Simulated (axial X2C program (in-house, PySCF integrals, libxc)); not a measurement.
**Run report: InV, relativistic diatomic calculation**

System: InV, single determinant with Ω = 4.
Method: PBE0, two-component X2C with atomic mean-field Coulomb and Gaunt terms, In dyall-cv3z, V dyall-cv3z (cores contracted) (axial X2C program (in-house, PySCF integrals, libxc)).

## Input
```
{"zs": [49, 23], "q": 0, "bas": ["dyall-cv3z", "dyall-cv3z"], "levels": ["PBE0", "HF", "TPSS"], "cc": true, "r0": 2.76, "thr": -1.0, "nmax": 90, "npts": 10, "nst": 2, "ntry": 6}
```

The line is the task of a batch: nuclear charges, charge, bases, the levels to run, a first guess of the distance and further settings. This report covers PBE0 with spin-orbit coupling. The log is that of the reference distance 2.841 Å, started from orbitals converged before.

Hardware: 1 thread of Arm Neoverse V2, 24 GiB of memory available, shared host.

The run was one of a batch that the task file lists, launched with:
```bash
python <driver script> task.json out
```

## The program's output
```
two-component X2C + atomic mean field  PBE0
basis functions 245  fitting functions 1290  grid points 5805
iter        total energy     max residual
   1      -6827.019278040     5.64e-05
   2      -6827.019278055     4.98e-05
   3      -6827.019278085     1.61e-05
   4      -6827.019278091     1.44e-05
converged
one-electron -9810.84315684  Coulomb 2983.80471255  exact exchange -50.77683191  xc functional -155.62298324  nuclear repulsion 209.91999884  atomic mean-field constant -3.50101749
```

## The points of the curve

```tsv
R (Å)	E (hartree)	dipole (D; origin at the first atom, positive when the second is positive)	highest filled (eV)	lowest empty (eV)
2.671	−6827.017264	0.90	−4.01	−2.01
2.756	−6827.018860	0.85	−4.00	−1.98
2.841	−6827.019278	0.77	−4.00	−1.96
2.940	−6827.018676	0.64	−3.99	−1.94
3.040	−6827.017242	0.49	−3.97	−1.94
```

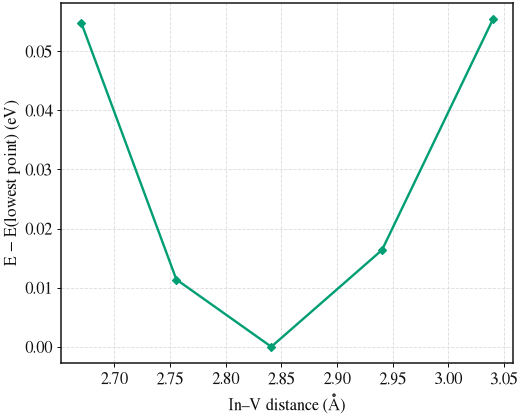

Figure 1. Energy at 5 bond lengths, for one set of occupations held fixed; the line joins the points. A polynomial of degree 3 through 5 points gives rₑ = 2.835 Å, ωₑ = 160.2 cm⁻¹ and Bₑ = 0.05943 cm⁻¹. The minimum lies 0.97 eV below In + V, each computed as one determinant at the same level.

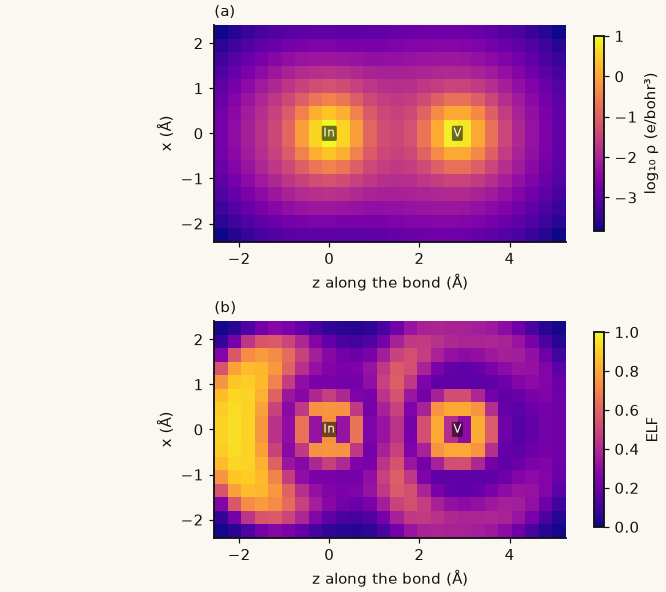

Figure 2. (a) electron density on a logarithmic scale; (b) electron localisation function, in a plane that holds the axis, at 2.84 Å, on points 0.3 Å apart (one half computed, the other mirrored); the structure near the nuclei is finer than these points.

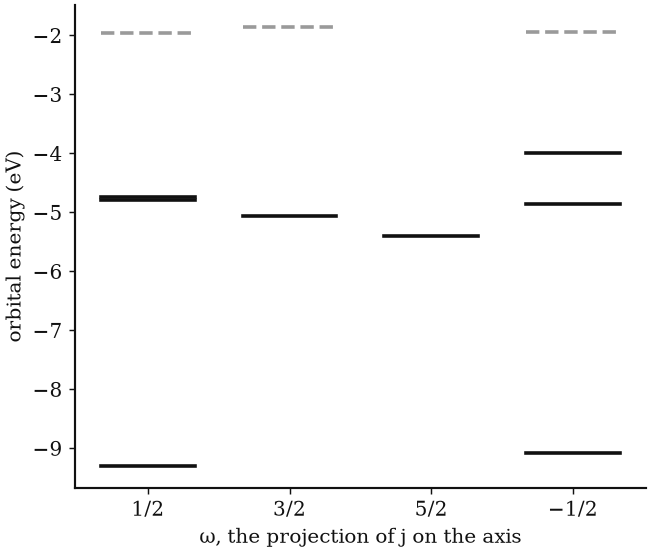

Figure 3. Orbital energies near the frontier at 2.84 Å, filled (solid) and empty (dashed). The highest filled spinor (−1/2; 61 % In p, 32 % V s) lies at −4.00 eV, the lowest empty one (1/2; 74 % In p, 16 % V p) at −1.96 eV.

## Results in brief

| quantity | value |
| --- | --- |
| outcome | converged |
| bond length rₑ | 2.835 Å |
| ωₑ | 160.2 cm⁻¹ |
| energy at the minimum | −6827.01928 hartree |
| depth below the fragments | 0.97 eV |
| wall time | 16 s |
| peak memory | 0.64 GiB |

## Notes

To bear in mind: 5 of the 10 points asked for were kept.
